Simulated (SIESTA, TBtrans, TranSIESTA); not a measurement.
# Green-function transport: 11 atomic layers of Ge(001), Ge-terminated, between Pt(100) leads (relaxed at zero bias, lead layers held)

Aim: how much does the transmission of 11 atomic layers of Ge(001), Ge-terminated, between Pt(100) leads (relaxed at zero bias, lead layers held) hang on the level of theory, and what does each level cost? The current runs along the third cell vector; the first and last atoms are layers of the leads.

Program: SIESTA 5.4.2, TranSIESTA 5.4.2 and TBtrans 5.4.2. Level of theory: PBE, numerical atomic orbitals (DZP), PseudoDojo norm-conserving files converted to PSML; other levels are named step by step, in the first sound run; inputs show where later runs differ. Results are calculated unless marked as measured.

## 1. The starting structure

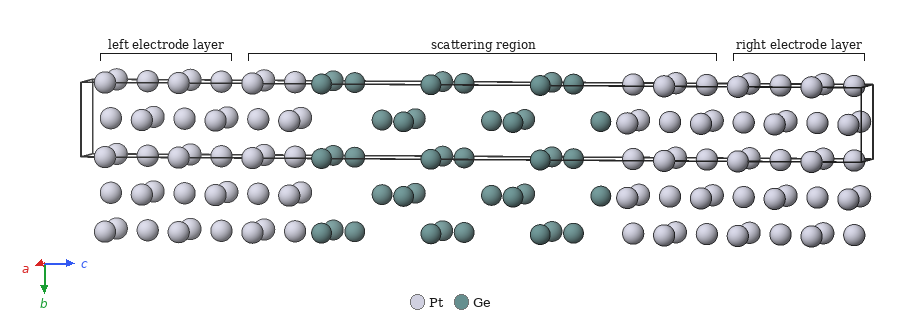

Start, viewed from the side, with the c axis across the page; platinum light grey, germanium teal. 1×2×1 cells are drawn. Some periodic images of atoms are drawn too.

The cell holds 37 atoms: 26 Pt and 11 Ge. Cell: a = 3.970 Å, b = 3.970 Å, c = 42.029 Å, α = 90.0°, β = 90.0°, γ = 90.0°. Regions: left electrode layer, 8 atoms (8 Pt); scattering region, 21 atoms (10 Pt and 11 Ge); right electrode layer, 8 atoms (8 Pt). The structure's axis is c.

## 2. Relaxing the channel

The cell was put together by a script, and a conductance hangs on how the channel binds, so the channel relaxes first, in a cell of fixed length. The input lists the atoms that are held; the electrode layers are among them, since they must match the electrode run.

Contents of RELAX.fdf:

```
SystemLabel RELAX
NumberOfAtoms 37
NumberOfSpecies 2
%block ChemicalSpeciesLabel
  1 78 Pt
  2 32 Ge
%endblock ChemicalSpeciesLabel
LatticeConstant 1.0 Ang
%block LatticeVectors
  3.970000 0.000000 0.000000
  0.000000 3.970000 0.000000
  0.000000 0.000000 42.028557
%endblock LatticeVectors
AtomicCoordinatesFormat Ang
%block AtomicCoordinatesAndAtomicSpecies
  0.000000 0.000000 0.992500 1
  1.985000 1.985000 0.992500 1
  1.985000 0.000000 2.977500 1
  0.000000 1.985000 2.977500 1
  0.000000 0.000000 4.962500 1
  1.985000 1.985000 4.962500 1
  1.985000 0.000000 6.947500 1
  0.000000 1.985000 6.947500 1
  0.000000 0.000000 8.932500 1
  1.985000 1.985000 8.932500 1
  1.985000 0.000000 10.917500 1
  0.000000 1.985000 10.917500 1
  0.000000 0.000000 12.658010 2
  1.985000 0.000000 14.130764 2
  1.985000 1.985000 15.603517 2
  0.000000 1.985000 17.076271 2
  0.000000 0.000000 18.549025 2
  1.985000 0.000000 20.021779 2
  1.985000 1.985000 21.494532 2
  0.000000 1.985000 22.967286 2
  0.000000 0.000000 24.440040 2
  1.985000 0.000000 25.912794 2
  1.985000 1.985000 27.385547 2
  1.985000 0.000000 29.126057 1
  0.000000 1.985000 29.126057 1
  0.000000 0.000000 31.111057 1
  1.985000 1.985000 31.111057 1
  1.985000 0.000000 33.096057 1
  0.000000 1.985000 33.096057 1
  0.000000 0.000000 35.081057 1
  1.985000 1.985000 35.081057 1
  1.985000 0.000000 37.066057 1
  0.000000 1.985000 37.066057 1
  0.000000 0.000000 39.051057 1
  1.985000 1.985000 39.051057 1
  1.985000 0.000000 41.036057 1
  0.000000 1.985000 41.036057 1
%endblock AtomicCoordinatesAndAtomicSpecies
XC.Functional GGA
XC.Authors PBE
PAO.BasisSize DZP
PAO.EnergyShift 0.01 Ry
PAO.SplitNorm 0.15
Mesh.Cutoff 250 Ry
ElectronicTemperature 800 K
Spin non-polarized
MaxSCFIterations 70
SCF.MustConverge true
SCF.DM.Tolerance 0.001
SCF.H.Tolerance 0.01 eV
SCF.Mixer.Method Pulay
SCF.Mixer.Weight 0.05
SCF.Mixer.History 10
WriteMullikenPop 1
%block kgrid.MonkhorstPack
  5 0 0 0.0
  0 5 0 0.0
  0 0 1 0.0
%endblock kgrid.MonkhorstPack
Diag.ParallelOverK true
MD.TypeOfRun Broyden
MD.Steps 16
MD.MaxForceTol 0.08 eV/Ang
MD.MaxDispl 0.15 Ang
Geometry.Must.Converge false
WriteForces true
WriteMDXmol true
%block Geometry.Constraints
  atom [1 -- 8]
  atom [30 -- 37]
%endblock Geometry.Constraints
```

On the command line:

```bash
> OMP_NUM_THREADS=1 mpirun -n 4 siesta RELAX.fdf > relax.out
```

Output:

```text
[set-up: chosen lines alone; mixer, timer, moment and ruler lines and repeats of a warning are left out throughout]
                           *  WELCOME TO SIESTA  *
reinit: Reading from file RELAX.fdf
reinit: System Label: RELAX
Semicore shell(s) with  8 electrons included in the valence for Pt
Semicore shell(s) with 10 electrons included in the valence for Ge
%block PAO.Basis                 # Define Basis set
# WARNING: This information might be incomplete!
Pt                    5                    # Species label, number of l-shells
 n=5   0   1                         # n, l, Nzeta
   2.496
   1.000
 n=6   0   2                         # n, l, Nzeta
   6.393      4.658
   1.000      1.000
 n=5   1   1                         # n, l, Nzeta
   2.949
   1.000
 n=6   1   1                         # n, l, Nzeta
   6.393
   1.000
 n=5   2   2                         # n, l, Nzeta
   4.859      3.270
   1.000      1.000
Ge                    4                    # Species label, number of l-shells
 n=4   0   2                         # n, l, Nzeta
   5.264      3.748
   1.000      1.000
 n=4   1   2                         # n, l, Nzeta
   6.996      5.083
   1.000      1.000
 n=3   2   1                         # n, l, Nzeta
   2.782
   1.000
 n=4   2   1                         # n, l, Nzeta
   6.996
   1.000
%endblock PAO.Basis
siesta: System type = bulk
initatomlists: Number of atoms, orbitals, and projectors:     37   692  1030
redata: Spin configuration                          = none
redata: Mesh Cutoff                                 =   250.0000 Ry
redata: Max. number of SCF Iter                     =       70
Total number of electrons:   622.000000
siesta: k-grid: Number of k-points = 13
  [ 1 -- 8 ]
  [ 30 -- 37 ]
                        Begin Broyden opt. move =      0
Attempting to read DM from file... Failed...
InitMesh: MESH = 40 x 40 x 400 = 640000
InitMesh: Mesh cutoff (required, used) =   250.000   250.342 Ry
[...]
iscf     Eharris(eV)        E_KS(eV)     FreeEng(eV)     dDmax    Ef(eV) dHmax(eV)
   scf:    1  -101472.334774  -113220.878326  -113221.491831  0.996860  0.049536538.548680
   scf:    2   789000.513332   158656.291117   158656.180381 47.129331 -1.648484**********
   scf:    3  -124337.332579  -117893.619906  -117894.034394 47.254952 -1.713995143.124728
   scf:    4  -114745.646808  -117773.746098  -117774.257979  0.702145 -1.629526278.994854
   scf:    5  -117874.205717  -118903.688524  -118904.357039  0.396261 -1.478484 77.864313
   scf:    6  -118978.049115  -118973.573036  -118974.310575  0.149691 -1.551697 67.535220
   scf:    7  -119021.042822  -119012.660347  -119013.413179  0.065516 -1.565943 43.324830
   scf:    8  -117963.555761  -118767.863820  -118768.510159  0.453194 -1.877525121.639137
   scf:    9  -119046.728989  -118921.419823  -118922.127921  0.103327 -1.991467 82.201981
   scf:   10  -119101.038494  -119026.018180  -119026.769907  0.071342 -2.057415 43.405132
   scf:   11  -118965.694053  -119065.474727  -119066.238405  0.268654 -2.498906 31.931054
   scf:   12  -119090.183154  -119084.356222  -119085.130590  0.073092 -2.483122 10.779910
[... 93 or more further cycles, with the geometry moves between them ...]
   scf:    5  -119227.913065  -119060.336232  -119061.076313  0.158674 -2.741396 36.805731
   scf:    6  -119094.685572  -119081.942110  -119082.690320  0.035871 -2.740102 16.743039
   scf:    7  -119089.017084  -119087.226821  -119087.977543  0.015912 -2.737903  3.443413
   scf:    8  -119087.470816  -119087.380375  -119088.130955  0.003936 -2.738017  2.400563
   scf:    9  -119086.124949  -119087.157432  -119087.908685  0.008897 -2.738897  4.067123
   scf:   10  -119087.557857  -119087.393298  -119088.144247  0.003287 -2.738945  2.227423
   scf:   11  -119087.467584  -119087.488565  -119088.239085  0.003539 -2.739133  0.329169
   scf:   12  -119087.472183  -119087.485791  -119088.236490  0.001424 -2.738785  0.501857
   scf:   13  -119087.491635  -119087.490029  -119088.240654  0.000645 -2.738856  0.117352
   scf:   14  -119087.490246  -119087.490291  -119088.240889  0.000339 -2.738895  0.021983
   scf:   15  -119087.490279  -119087.490291  -119088.240904  0.000223 -2.738803  0.010147
   scf:   16  -119087.490289  -119087.490290  -119088.240906  0.000099 -2.738782  0.005868
SCF Convergence by DM+H criterion
max |DM_out - DM_in|         :     0.0000985459
max |H_out - H_in|      (eV) :     0.0058675832
SCF cycle converged after 16 iterations
[...]
siesta: E_KS(eV) =          -119087.4903
[...]
Max    0.071642    constrained
[...]
outcoor: Relaxed atomic coordinates (Ang):
[...]
siesta: Final energy (eV):
siesta:  Band Struct. =  -18856.904640
siesta:       Kinetic =   46449.255492
siesta:       Hartree =  173142.758057
siesta:         Edftu =       0.000000
siesta:       Eso     =       0.000000
siesta:    Ext. field =       0.000000
siesta:         Exch. =  -21977.901154
siesta:         Corr. =   -1364.374396
siesta:     Bulk bias =       0.000000
siesta:   Exch.-corr. =  -23342.275549
siesta:  Ion-electron = -395180.775202
siesta:       Ion-ion =   79843.546912
siesta:       Ekinion =       0.000000
siesta: D3 dispersion =       0.000000
siesta:         Total = -119087.490290
siesta:         Fermi =      -2.738782
[...]
WARNING: BASIS_ENTHALPY and BASIS_HARRIS_ENTHALPY files are deprecated. They will be removed in future releases.
[...]
Job completed
Job completed
```

Run time: 16 min. Hardware: 4 MPI ranks of Arm Neoverse V1, shared host; peak memory 1.4 GiB.

The steps of the relaxation:

```tsv
step	energy less that of the first step (eV)
1	0.0000
2	-0.1734
3	-0.3507
4	-0.3622
5	-0.3774
```

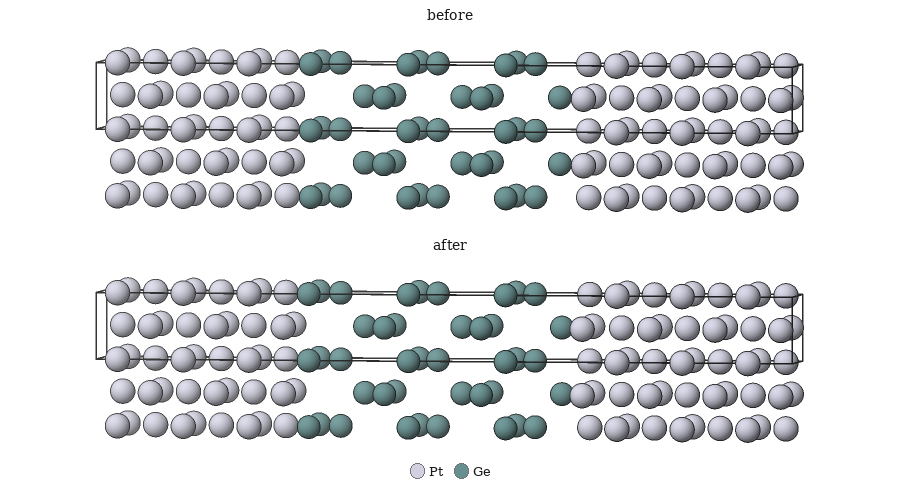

Before and after, at one scale.

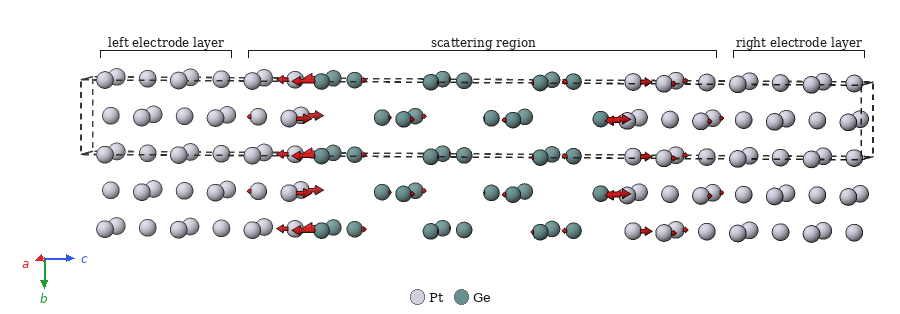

Displacements in the relaxation, exaggerated; the longest in the cell stands for 0.12 Å. 1×2×1 cells are drawn. Some periodic images of atoms are drawn too.

The atoms that moved most (Å):

```tsv
atom	dx	dy	dz	length
Ge23	0.000	0.000	0.123	0.123
Ge13	0.000	0.000	-0.122	0.122
Pt12	0.000	0.000	0.083	0.083
Pt25	0.000	0.000	-0.081	0.081
Pt24	0.000	0.000	0.064	0.064
Pt11	0.000	0.000	-0.061	0.061
Pt26	0.000	0.000	0.030	0.030
Ge14	0.000	0.000	0.028	0.028
```

The relaxed structure:

```cif
data_structure
_symmetry_space_group_name_H-M 'P 1'
_symmetry_Int_Tables_number 1
_cell_length_a 3.9700
_cell_length_b 3.9700
_cell_length_c 42.0286
_cell_angle_alpha 90.000
_cell_angle_beta 90.000
_cell_angle_gamma 90.000
_cell_volume 662.41
loop_
_atom_site_label
_atom_site_type_symbol
_atom_site_fract_x
_atom_site_fract_y
_atom_site_fract_z
_atom_site_occupancy
Pt1 Pt 0.00000 0.00000 0.02361 1
Pt2 Pt 0.50000 0.50000 0.02361 1
Pt3 Pt 0.50000 0.00000 0.07084 1
Pt4 Pt 0.00000 0.50000 0.07084 1
Pt5 Pt 0.00000 0.00000 0.11807 1
Pt6 Pt 0.50000 0.50000 0.11807 1
Pt7 Pt 0.50000 0.00000 0.16530 1
Pt8 Pt 0.00000 0.50000 0.16530 1
Pt9 Pt 0.00000 0.00000 0.21256 1
Pt10 Pt 0.50000 0.50000 0.21199 1
Pt11 Pt 0.50000 0.00000 0.25830 1
Pt12 Pt 0.00000 0.50000 0.26175 1
Ge13 Ge 0.00000 0.00000 0.29828 1
Ge14 Ge 0.50000 0.00000 0.33688 1
Ge15 Ge 0.50000 0.50000 0.37165 1
Ge16 Ge 0.00000 0.50000 0.40689 1
Ge17 Ge 0.00000 0.00000 0.44153 1
Ge18 Ge 0.50000 0.00000 0.47639 1
Ge19 Ge 0.50000 0.50000 0.51125 1
Ge20 Ge 0.00000 0.50000 0.54588 1
Ge21 Ge 0.00000 0.00000 0.58112 1
Ge22 Ge 0.50000 0.00000 0.61590 1
Ge23 Ge 0.50000 0.50000 0.65452 1
Pt24 Pt 0.50000 0.00000 0.69454 1
Pt25 Pt 0.00000 0.50000 0.69107 1
Pt26 Pt 0.00000 0.00000 0.74095 1
Pt27 Pt 0.50000 0.50000 0.74031 1
Pt28 Pt 0.50000 0.00000 0.78739 1
Pt29 Pt 0.00000 0.50000 0.78801 1
Pt30 Pt 0.00000 0.00000 0.83470 1
Pt31 Pt 0.50000 0.50000 0.83470 1
Pt32 Pt 0.50000 0.00000 0.88193 1
Pt33 Pt 0.00000 0.50000 0.88193 1
Pt34 Pt 0.00000 0.00000 0.92916 1
Pt35 Pt 0.50000 0.50000 0.92916 1
Pt36 Pt 0.50000 0.00000 0.97639 1
Pt37 Pt 0.00000 0.50000 0.97639 1
```

Numbers from this step:

| Item | Value |
| --- | --- |
| free energy | -119088.2409 eV |
| Fermi energy | -2.739 eV |
| orbitals | 692 |
| largest force component on a free atom | 0.07164 eV/Å |
| geometry steps | 6 |

The path lists 5 of the run's 6 geometries; the energy of the last one is missing from the table. From the first geometry to the last the energy changes by -0.383 eV.

## 3. One principal layer of the lead

This step: PBE, numerical atomic orbitals (DZP), PseudoDojo norm-conserving files converted to PSML; periodic bulk run (SIESTA 5.4.2).

System of this step: principal layer of the lead. The structure is cubic, space group Fm-3m (No. 225). Conventional cell: a = 3.970 Å, b = 3.970 Å, c = 3.970 Å, α = 90.00°, β = 90.00°, γ = 90.00°. Nearest to Pt lie 12 Pt at 2.81 Å.

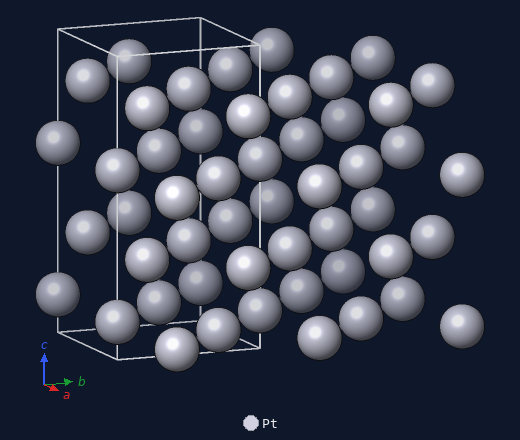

The cell of this step (platinum light grey). 2×2×1 cells are drawn. Some periodic images of atoms are drawn too.

The half-infinite leads enter through self-energies, which come from the Hamiltonian of one bulk principal layer. This run also gives the lead's Fermi level, to which the junction is matched.

Contents of ELEC.fdf:

```
SystemLabel ELEC
NumberOfAtoms 8
NumberOfSpecies 2
%block ChemicalSpeciesLabel
  1 78 Pt
  2 32 Ge
%endblock ChemicalSpeciesLabel
LatticeConstant 1.0 Ang
%block LatticeVectors
  3.970000 0.000000 0.000000
  0.000000 3.970000 0.000000
  0.000000 0.000000 7.940000
%endblock LatticeVectors
AtomicCoordinatesFormat Ang
%block AtomicCoordinatesAndAtomicSpecies
  0.000000 0.000000 0.992500 1
  1.985000 1.985000 0.992500 1
  1.985000 0.000000 2.977500 1
  0.000000 1.985000 2.977500 1
  0.000000 0.000000 4.962500 1
  1.985000 1.985000 4.962500 1
  1.985000 0.000000 6.947500 1
  0.000000 1.985000 6.947500 1
%endblock AtomicCoordinatesAndAtomicSpecies
XC.Functional GGA
XC.Authors PBE
PAO.BasisSize DZP
PAO.EnergyShift 0.01 Ry
PAO.SplitNorm 0.15
Mesh.Cutoff 300 Ry
ElectronicTemperature 300 K
Spin non-polarized
MaxSCFIterations 200
SCF.MustConverge true
SCF.DM.Tolerance 0.0001
SCF.H.Tolerance 0.001 eV
SCF.Mixer.Method Pulay
SCF.Mixer.Weight 0.05
SCF.Mixer.History 10
WriteMullikenPop 1
%block kgrid.MonkhorstPack
  8 0 0 0.0
  0 8 0 0.0
  0 0 12 0.0
%endblock kgrid.MonkhorstPack
Diag.ParallelOverK true
TS.HS.Save true
TS.DE.Save true
```

On the command line:

```bash
> OMP_NUM_THREADS=1 mpirun -n 4 siesta ELEC.fdf > dzp.lead.out
```

Output:

```text
[set-up: chosen lines alone; mixer, timer, moment and ruler lines and repeats of a warning are left out throughout]
                           *  WELCOME TO SIESTA  *
reinit: Reading from file ELEC.fdf
reinit: System Label: ELEC
Semicore shell(s) with  8 electrons included in the valence for Pt
Semicore shell(s) with 10 electrons included in the valence for Ge
%block PAO.Basis                 # Define Basis set
# WARNING: This information might be incomplete!
Pt                    5                    # Species label, number of l-shells
 n=5   0   1                         # n, l, Nzeta
   2.496
   1.000
 n=6   0   2                         # n, l, Nzeta
   6.393      4.658
   1.000      1.000
 n=5   1   1                         # n, l, Nzeta
   2.949
   1.000
 n=6   1   1                         # n, l, Nzeta
   6.393
   1.000
 n=5   2   2                         # n, l, Nzeta
   4.859      3.270
   1.000      1.000
Ge                    4                    # Species label, number of l-shells
 n=4   0   2                         # n, l, Nzeta
   5.264      3.748
   1.000      1.000
 n=4   1   2                         # n, l, Nzeta
   6.996      5.083
   1.000      1.000
 n=3   2   1                         # n, l, Nzeta
   2.782
   1.000
 n=4   2   1                         # n, l, Nzeta
   6.996
   1.000
%endblock PAO.Basis
siesta: System type = bulk
initatomlists: Number of atoms, orbitals, and projectors:      8   152   256
redata: Spin configuration                          = none
redata: Mesh Cutoff                                 =   300.0000 Ry
redata: Max. number of SCF Iter                     =      200
Total number of electrons:   144.000000
siesta: k-grid: Number of k-points = 424
Attempting to read DM from file... Failed...
InitMesh: MESH = 48 x 48 x 90 = 207360
InitMesh: Mesh cutoff (required, used) =   300.000   355.096 Ry
[...]
iscf     Eharris(eV)        E_KS(eV)     FreeEng(eV)     dDmax    Ef(eV) dHmax(eV)
   scf:    1   -28371.127373   -28402.120645   -28402.149347  1.024533  0.466691  9.488851
   scf:    2   -28409.007988   -28405.614736   -28405.644278  0.077536  0.211273  8.510720
   scf:    3   -28426.274392   -28419.865586   -28419.902505  0.588561 -2.044163  0.101860
   scf:    4   -28419.871325   -28419.872344   -28419.909075  0.014690 -1.982768  0.155258
   scf:    5   -28419.874592   -28419.873744   -28419.911260  0.011533 -2.054573  0.011317
   scf:    6   -28419.873745   -28419.873745   -28419.911264  0.000118 -2.055221  0.009503
   scf:    7   -28419.873738   -28419.873744   -28419.911273  0.000676 -2.060501  0.000355
mix: Pulay -- inversion failed, > SVD [rank/size] 3 / 6
   scf:    8   -28419.873744   -28419.873744   -28419.911273  0.000019 -2.060435  0.000077
SCF Convergence by DM+H criterion
max |DM_out - DM_in|         :     0.0000192685
max |H_out - H_in|      (eV) :     0.0000774598
SCF cycle converged after 8 iterations
[...]
siesta: E_KS(eV) =           -28419.8737
[...]
Max    0.005025    constrained
[...]
siesta: Final energy (eV):
siesta:  Band Struct. =   -4672.665857
siesta:       Kinetic =    8100.713363
siesta:       Hartree =    4254.473955
siesta:         Edftu =       0.000000
siesta:       Eso     =       0.000000
siesta:    Ext. field =       0.000000
siesta:         Exch. =   -4855.865259
siesta:         Corr. =    -313.940213
siesta:     Bulk bias =       0.000000
siesta:   Exch.-corr. =   -5169.805471
siesta:  Ion-electron =  -17576.542011
siesta:       Ion-ion =  -18028.713579
siesta:       Ekinion =       0.000000
siesta: D3 dispersion =       0.000000
siesta:         Total =  -28419.873744
siesta:         Fermi =      -2.060435
[...]
WARNING: BASIS_ENTHALPY and BASIS_HARRIS_ENTHALPY files are deprecated. They will be removed in future releases.
[...]
Mulliken Atomic Populations:
Atom #   charge [q] valence [e]  Species
     1     0.000000   18.000000  Pt
     2    -0.000000   18.000000  Pt
     3     0.000000   18.000000  Pt
     4    -0.000000   18.000000  Pt
     5     0.000000   18.000000  Pt
     6    -0.000000   18.000000  Pt
     7     0.000000   18.000000  Pt
     8    -0.000000   18.000000  Pt
--------------------
 Total     0.000000
[...]
Job completed
Job completed
```

Elapsed: 25 s, on 4 MPI ranks; peak memory 0.79 GiB.

This step gave:

- free energy: -28419.9113 eV
- Fermi energy: -2.060 eV
- orbitals: 152
- largest coupling past the next principal layer: 0 eV

SIESTA lists orbital radii in bohr. The longest on the lead's atoms, 6.39 bohr, is 3.38 Å, so two such orbitals overlap up to 6.77 Å; the nearest atoms of layers two apart are 10.12 Å apart. The projectors of the pseudopotentials let the Hamiltonian reach a little farther than the overlap.

A principal layer may touch only the next one. The stored Hamiltonian has no element past the next layer.

[end of part 1 of 4]

[Logs are printed without paths, hosts, clocks, repeated set-up lines and the standing remarks that a program may print on its own settings, such as how far it seeks lower states.]

[Hosts, paths, dates, database ids (printed as entryN), source tags and the programs' standing remarks are cut or masked in the printed files.]

[The hand estimate by Mott's formula is printed only where it lies within 25 % of the full integral.]
